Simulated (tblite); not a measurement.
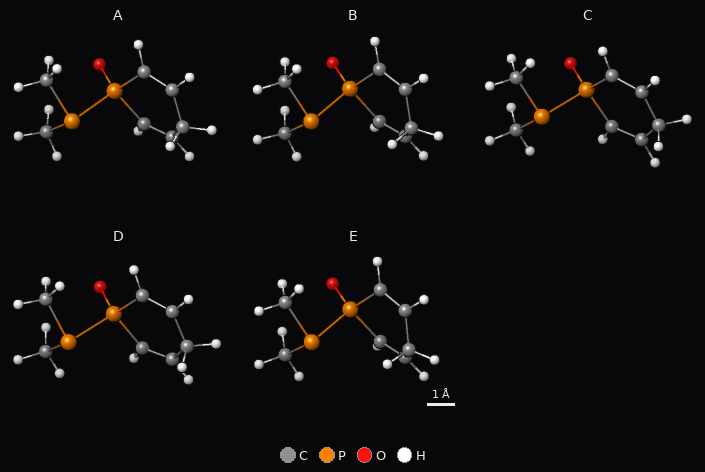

5 geometries from one relaxation of C7H12OP2, in shuffled order. The picture is a ball-and-stick view, seen from a free direction.

These are results of GFN2-xTB geometry optimisation, gas phase in tblite, not measurements. 

Put them in the order of the run, from the start to the converged end.

Answer. C, D, A, B, E. They are steps 0, 32, 62, 74, 109, at +0.462 eV, +0.081 eV, +0.047 eV, +0.019 eV relative to the last. The atom that moves furthest after the best rigid fit is an H atom (1.35 Å). Largest moves by element: H 1.35 Å, C 0.58 Å, P 0.29 Å, O 0.11 Å. Among the contacts that change: P–P 2.168 → 2.226 Å, C–P 1.751 → 1.806 Å, C–P 1.814 → 1.848 Å, C–C 1.351 → 1.325 Å. Bond angles that change, for instance: P–P–O 106.7° → 113.6°, C–P–P 99.4° → 92.9°, P–C–C 124.8° → 118.9°. Groups turn about C–C by about 40°, C–C by about 40°, C–P by about 25°. Over 109 geometry steps the energy falls by 0.462 eV.
